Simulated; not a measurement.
# Ligand exchange: CHBrF2 + C2H7AlO → CH2F2O + C2H6AlBr

Species: CHBrF2 (bromodifluoromethane) `FC(F)Br`, singlet; C2H7AlO `C[CH2][AlH][OH]`, singlet; CH2F2O `OC(F)F`, singlet; C2H6AlBr `C[CH2][AlH][Br]`, singlet. The partners trade Br for OH: C–Br and Al–OH bonds give way to C–OH and Al–Br.

Shapes, held fixed at every level: PBE0-D4/def2-TZVP. Flexible molecules stand in one conformer, not always the lowest. Programs: an electronic-structure code. The zero-point and thermal change to 298 K, harmonic and unscaled (PBE0-D4/def2-TZVP), is +5.2 kJ/mol.

```tsv
level	kind	ΔH(298 K) (kJ/mol)	less CCSD(T)/def2-TZVPP	core time (sum over the molecules)
HF/def2-SVP	Hartree–Fock	-126.1	-53.6	–
PBE-D4/def2-TZVPP	GGA	-64.7	+7.8	17 s
r2SCAN-D4/def2-TZVPP	meta-GGA	-70.3	+2.2	30 s
B3LYP-D4/def2-TZVPP	global hybrid	-65.1	+7.4	27 s
PBE0-D4/def2-TZVPP	global hybrid	-78.0	-5.5	19 s
wB97X-V/def2-TZVPP	range-separated hybrid	-75.1	-2.6	47 s
CCSD(T)/def2-TZVPP	coupled cluster or CI	-72.5	0.0	6.1 min
```

The highest level, CCSD(T)/def2-TZVPP, gives ΔH(298 K) = -72.5 kJ/mol; the levels span -126.1 to -64.7. The column of differences is taken from that level and isn't an error. No measured value is set beside it here. Relativity is left out for Br unless named. Correlated rows may include outer-core shells of Br, which these sets cover unevenly. Core time is wall time times threads, on shared x86 and Arm servers, and rough.

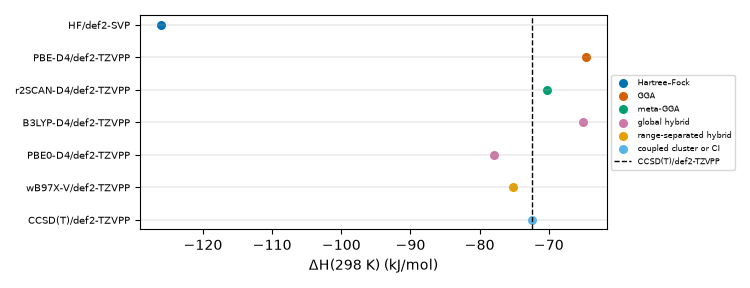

The values of the table, level by level.

Run times: 32 timed runs behind this (inputs of 5 to 11 atoms) needed 1.1 s to 1.8 min of wall time each (median 2.6 s), on 2 to 4 threads of Arm Neoverse V1 (where recorded). Of these: PBE-D4/def2-TZVPP single point (4 runs), 1.1 to 2 s each; PBE0-D4/def2-TZVP vibrational analysis (4 runs), 22 s to 1.8 min each. This isn't a like-for-like benchmark. Some hosts were shared, and the program was a development build.
